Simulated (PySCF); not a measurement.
## C12H12O4: one change and its effect

System: C12H12O4, SMILES Cc1cc(=O)oc2cc(OCCO)ccc12.
Method of run 1: TDDFT PBE0/def2-SVPD, vertical, gas phase, core orbitals frozen in the response (PySCF 2.14.0).

The geometry comes from this level: PBE0-D3(BJ)/def2-SVP. Text and figures count atoms from 1; the logs count them from 0 in places.

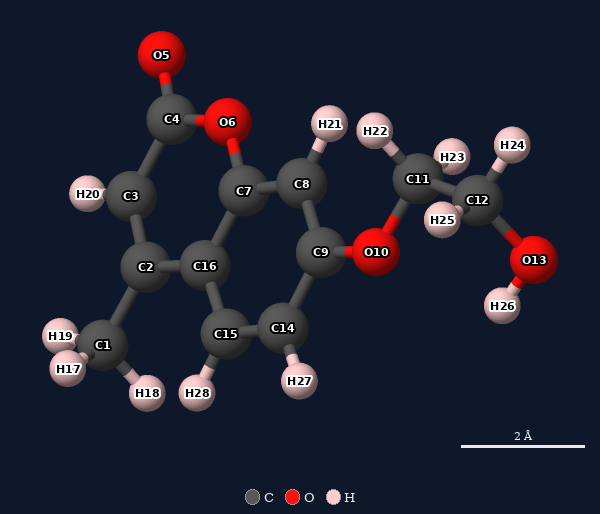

**Figure 1.** The structure as given in the input (ball-and-stick view, seen at a tilt; atoms are numbered from 1 in the order of the input).

## Input, run 1
```
{"job": {"kind": "uv", "xc": "PBE0", "basis": "def2-SVPD", "nstates": 12, "ntriplets": 4}, "charge": 0, "multiplicity": 1}
C     -3.710380    -1.459834     1.228268
C     -2.911996    -0.430429     0.496145
C     -3.508801     0.578362    -0.189806
C     -2.765071     1.596138    -0.911664
O     -3.228880     2.510124    -1.532967
O     -1.386381     1.478374    -0.862543
C     -0.754947     0.494684    -0.195895
C      0.640756     0.510827    -0.240788
C      1.352834    -0.480567     0.430628
O      2.694194    -0.552439     0.451282
C      3.459446     0.400829    -0.260044
C      4.904422    -0.010783    -0.101815
O      5.140689    -1.280076    -0.630129
C      0.665498    -1.481606     1.143830
C     -0.713778    -1.480530     1.175510
C     -1.464886    -0.494198     0.507217
H     -3.461971    -1.459675     2.301525
H     -3.493090    -2.470254     0.846984
H     -4.786902    -1.274901     1.122884
H     -4.593977     0.679313    -0.235318
H      1.122303     1.307700    -0.804770
H      3.285876     1.415682     0.141261
H      3.176696     0.387198    -1.327623
H      5.540552     0.705597    -0.644591
H      5.177271     0.055128     0.971008
H      4.511733    -1.875733    -0.205509
H      1.248128    -2.243781     1.662829
H     -1.232960    -2.262759     1.732040
```

The first line tells a small driver script what to run in PySCF; the rest is the geometry in Å.

Hardware: 8 threads of Intel Xeon @ 2.50GHz (Skylake/Cascade Lake), 189 GiB of memory available, shared host.

## Output (run 1)
```
coarse grid: 24816 points
cycle   1  E = -763.6548085359  dE =  3.074e+00  |g| = 1.106e+00  |ddm| = 2.050e+01
cycle   2  E = -763.0917020870  dE =  5.631e-01  |g| = 2.018e+00  |ddm| = 6.901e+00
cycle   3  E = -763.8702522386  dE = -7.786e-01  |g| = 3.742e-01  |ddm| = 5.426e+00
cycle   4  E = -763.8980441456  dE = -2.779e-02  |g| = 1.171e-01  |ddm| = 1.137e+00
cycle   5  E = -763.9003277305  dE = -2.284e-03  |g| = 4.146e-02  |ddm| = 3.454e-01
cycle   6  E = -763.9007144509  dE = -3.867e-04  |g| = 1.011e-02  |ddm| = 2.366e-01
cycle   7  E = -763.9007361515  dE = -2.170e-05  |g| = 4.179e-03  |ddm| = 4.392e-02
cycle   8  E = -763.9007400451  dE = -3.894e-06  |g| = 1.042e-03  |ddm| = 1.983e-02
final grid: 243792 points
cycle   9  E = -764.0340781046  dE = -6.801e-05  |g| = 1.750e-02  |ddm| = 5.597e-01
cycle  10  E = -764.0339668869  dE =  1.112e-04  |g| = 2.937e-02  |ddm| = 1.593e-01
cycle  11  E = -764.0341375847  dE = -1.707e-04  |g| = 3.479e-03  |ddm| = 8.921e-02
cycle  12  E = -764.0341402315  dE = -2.647e-06  |g| = 7.708e-04  |ddm| = 1.000e-02
cycle  13  E = -764.0341403469  dE = -1.154e-07  |g| = 2.609e-04  |ddm| = 2.793e-03
cycle  14  E = -764.0341403604  dE = -1.353e-08  |g| = 8.590e-05  |ddm| = 1.197e-03
cycle  15  E = -764.0341403619  dE = -1.424e-09  |g| = 3.406e-05  |ddm| = 3.789e-04
cycle  16  E = -764.0341403621  dE = -2.797e-10  |g| = 8.612e-06  |ddm| = 1.692e-04
converged SCF energy = -764.0341403621

Static polarisability (au): isotropic 166.458, principal 94.444 168.931 236.000

Singlet excitations
state   eV       nm        f      main configurations
  1   4.2244    293.5   0.32844   H->L 0.93
  2   4.7048    263.5   0.02610   H-1->L 0.63, H->L+1 0.32
  3   4.7709    259.9   0.00001   H-2->L 0.93
  4   5.2635    235.6   0.05496   H->L+1 0.54, H-1->L 0.33
  5   5.7082    217.2   0.00939   H->L+2 0.65, H-4->L 0.25
  6   5.9440    208.6   0.00105   H-3->L 0.99
  7   6.0635    204.5   0.26264   H-4->L 0.50, H-1->L+1 0.32
  8   6.1359    202.1   0.00449   H->L+3 0.93
  9   6.2652    197.9   0.00017   H-2->L+1 0.77, H-2->L+2 0.14
 10   6.4498    192.2   0.58050   H-1->L+1 0.34, H->L+4 0.25, H->L+2 0.15
 11   6.4568    192.0   0.21489   H->L+4 0.69, H-1->L+1 0.11
 12   6.6202    187.3   0.13278   H-1->L+2 0.50, H-4->L+1 0.30

Triplet excitations (Tamm-Dancoff, eV): 2.9775 3.9325 4.1365 4.3894
```

For run 2 the input was changed thus:
```diff
-"xc": "PBE0"
+"xc": "CAM-B3LYP"
```

What does this change do to the results?

The total energies belong to different methods, so their difference says nothing on which is more stable or more accurate. The HOMO goes from −6.66 to −7.79 eV. The LUMO goes from −1.82 to −0.79 eV. The dipole moment goes from 4.68 to 4.73 D. The lowest excitation goes from 4.22 to 4.39 eV. The strongest computed line goes from 6.45 to 6.64 eV (the strongest in each run, whichever transition that is). The functional changes from PBE0 to CAM-B3LYP. The SCF takes 15 iterations against 16.

## Output (run 2)
```
coarse grid: 24816 points
cycle   1  E = -764.0794996618  dE =  3.576e+00  |g| = 1.185e+00  |ddm| = 2.465e+01
cycle   2  E = -763.7751744353  dE =  3.043e-01  |g| = 1.784e+00  |ddm| = 5.708e+00
cycle   3  E = -764.3533965272  dE = -5.782e-01  |g| = 2.462e-01  |ddm| = 4.094e+00
cycle   4  E = -764.3634237850  dE = -1.003e-02  |g| = 1.122e-01  |ddm| = 7.921e-01
cycle   5  E = -764.3656847172  dE = -2.261e-03  |g| = 2.388e-02  |ddm| = 2.369e-01
cycle   6  E = -764.3658146318  dE = -1.299e-04  |g| = 7.368e-03  |ddm| = 1.498e-01
cycle   7  E = -764.3658295669  dE = -1.494e-05  |g| = 2.421e-03  |ddm| = 3.063e-02
cycle   8  E = -764.3658315844  dE = -2.018e-06  |g| = 1.212e-03  |ddm| = 1.287e-02
final grid: 243792 points
cycle   9  E = -764.5347702602  dE = -7.699e-05  |g| = 4.476e-03  |ddm| = 3.787e-01
cycle  10  E = -764.5347704856  dE = -2.253e-07  |g| = 4.802e-03  |ddm| = 5.473e-02
cycle  11  E = -764.5347751034  dE = -4.618e-06  |g| = 9.386e-04  |ddm| = 1.901e-02
cycle  12  E = -764.5347752540  dE = -1.507e-07  |g| = 3.511e-04  |ddm| = 2.593e-03
cycle  13  E = -764.5347752769  dE = -2.285e-08  |g| = 1.561e-04  |ddm| = 1.535e-03
cycle  14  E = -764.5347752821  dE = -5.224e-09  |g| = 2.760e-05  |ddm| = 4.985e-04
cycle  15  E = -764.5347752824  dE = -3.031e-10  |g| = 1.136e-05  |ddm| = 1.768e-04
converged SCF energy = -764.5347752824

Static polarisability (au): isotropic 164.278, principal 94.589 167.725 230.520

Singlet excitations
state   eV       nm        f      main configurations
  1   4.3927    282.3   0.34544   H->L 0.91
  2   4.9368    251.1   0.02967   H->L+1 0.49, H-1->L 0.41
  3   5.1328    241.6   0.00001   H-2->L 0.80, H-2->L+3 0.15
  4   5.6694    218.7   0.07346   H-1->L 0.54, H->L+1 0.31
  5   6.0400    205.3   0.22390   H->L+3 0.56, H-1->L+1 0.25, H->L+1 0.12
  6   6.3132    196.4   0.00427   H->L+2 0.80, H->L+6 0.11
  7   6.4536    192.1   0.17374   H-3->L 0.28, H-4->L 0.26, H-1->L+1 0.24
  8   6.6366    186.8   0.81002   H-1->L+1 0.39, H->L+3 0.17, H-3->L 0.17
  9   6.8398    181.3   0.00546   H->L+4 0.72, H->L+5 0.09
 10   6.8442    181.2   0.00039   H-2->L+1 0.31, H-7->L 0.27, H-2->L+3 0.17
 11   6.9599    178.1   0.00046   H->L+6 0.39, H->L+5 0.34
 12   7.0108    176.8   0.26931   H-1->L+3 0.79

Triplet excitations (Tamm-Dancoff, eV): 3.0638 4.0438 4.3360 4.4556
```

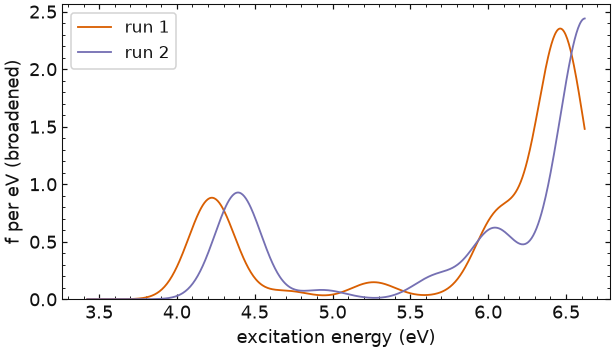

**Figure 2.** Absorption of the two runs from their computed states, each broadened by a Gaussian of 0.35 eV full width; the range ends where the shorter list of states ends.

## The two runs side by side

| quantity | run 1 | run 2 |
| --- | --- | --- |
| outcome | converged | converged |
| total energy (hartree) | −764.034140 | −764.534775 |
| HOMO (eV) | −6.66 | −7.79 |
| LUMO (eV) | −1.82 | −0.79 |
| dipole moment (D) | 4.68 | 4.73 |
| lowest excitation (eV) | 4.22 | 4.39 |
| SCF iterations | 16 | 15 |
| strongest computed line (eV) | 6.45 | 6.64 |
| basis functions | 428 | 428 |
| wall time (shared host) | 14 min | 17 min |
